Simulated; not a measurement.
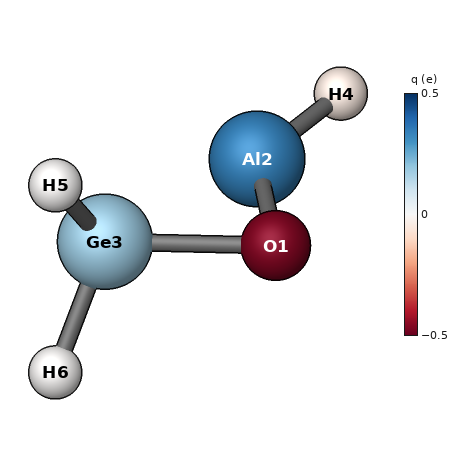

Atoms are coloured by their Mulliken charges. Computed geometry: PBE0-D4/def2-TZVP optimisation. No frequency run is at hand to confirm it as a minimum. Properties computed with RKS PBE0-D4/def2-TZVP.

Give the Mulliken charges atom by atom.

```csv
atom,value (e)
O1,−0.46
Al2,0.34
Ge3,0.18
H4,−0.05
H5,−0.01
H6,−0.01
```

Mulliken values depend strongly on the basis set and can even reverse the polarity of a bond.

Cost: the PBE0-D4/def2-TZVP relaxation behind this (6 atoms in its input) took 20 s of wall time on 2 threads of Arm Neoverse V2. The host was shared with other jobs. The program was a development build.
